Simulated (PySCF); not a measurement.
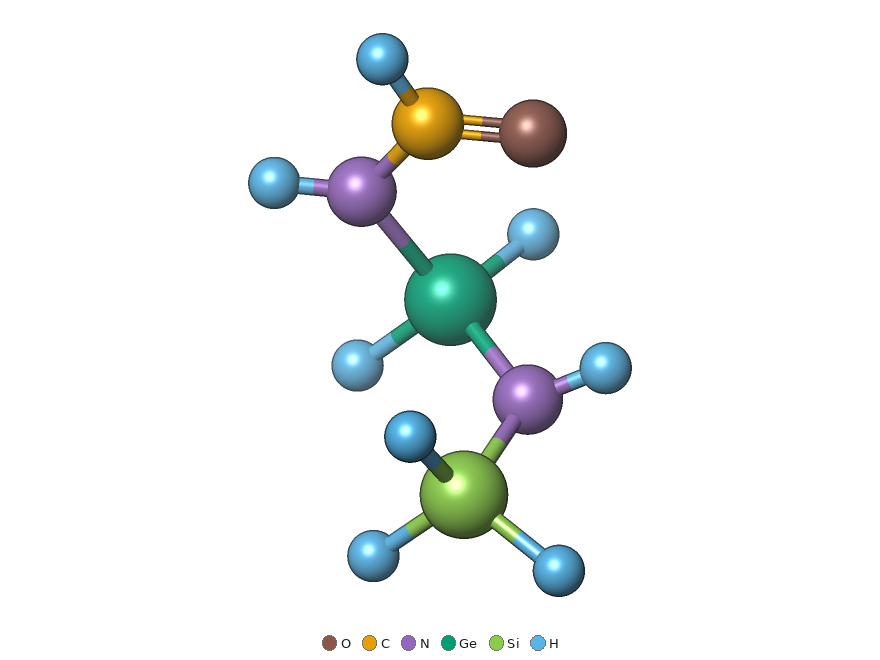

Computed geometry: GFN2-xTB optimisation. No frequency run is at hand to confirm it as a minimum. Method: CAM-B3LYP/def2-SVPD, gas phase (PySCF 2.14.0). Excitations: vertical, linear response.

Computed properties:

The species is CH8GeN2OSi (`O=C[NH][GeH2][NH][SiH3]`).
- dipole moment: 2.70 D
- HOMO energy (Kohn–Sham orbital): −8.74 eV
- LUMO energy (Kohn–Sham orbital): 0.84 eV
- HOMO–LUMO gap: 9.58 eV
- mean static polarisability: 83.8 bohr³
- lowest vertical singlet excitation: 5.68 eV
- its oscillator strength: 0.001
- brightest of the 8 lowest singlets: 7.01 eV
- its oscillator strength: 0.07

The geometry is semi-empirical. Around Ge, Si such bond lengths and angles can be off by a tenth of an ångström or more and by several degrees, and values that hang on the shape move with them.

The TDDFT CAM-B3LYP/def2-SVPD run behind this (14 atoms in its input) took 39 s (wall time) on one thread (processor not recorded).
